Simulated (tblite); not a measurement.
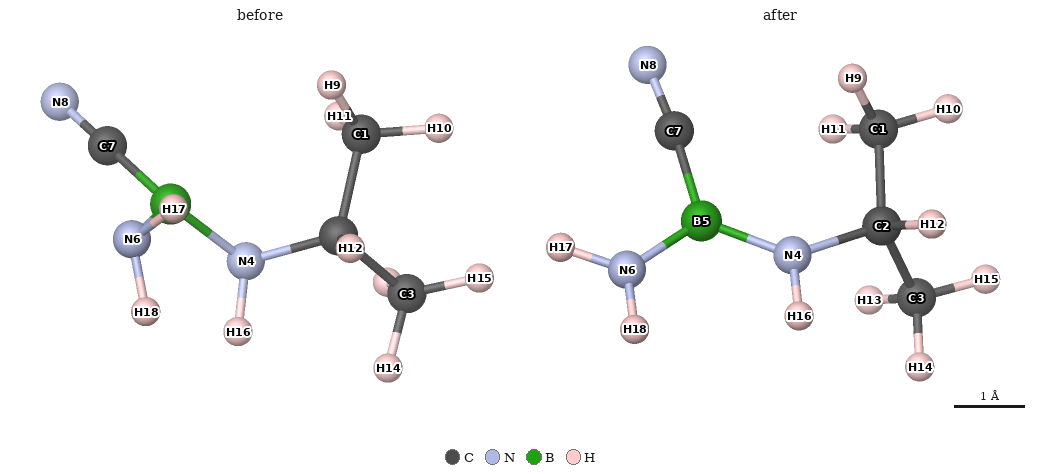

The structure of C4H10BN3 before (left) and after (right) a relaxation, at one scale.

Style: ball-and-stick. Shown at a tilt.

Theory: GFN2-xTB geometry optimisation, gas phase in tblite 0.8.0. 

> What changed between the two?

The atom that moves furthest after the best rigid fit is H17 (2.38 Å). By element the largest moves are H 2.38 Å, N 1.26 Å, C 0.83 Å, B 0.37 Å. Near-neighbour distances that change, for instance: B5–N6 1.537 → 1.408 Å, N4–B5 1.524 → 1.401 Å, N6–H17 1.063 → 1.004 Å, C1–H11 1.117 → 1.087 Å. Among the angles between lasting bonds that change: C2–N4–B5 112.3° → 133.7°, B5–N6–H17 106.6° → 123.0°, B5–N6–H18 110.3° → 123.7°. Over 96 geometry steps the energy falls by 2.207 eV.

Time and hardware: the GFN2-xTB geometry optimisation behind this (18 atoms in its input) needed 1 s (wall time) on one thread of Arm Neoverse N1, with a peak memory of 0.18 GiB. The host was shared, so the time is rough.
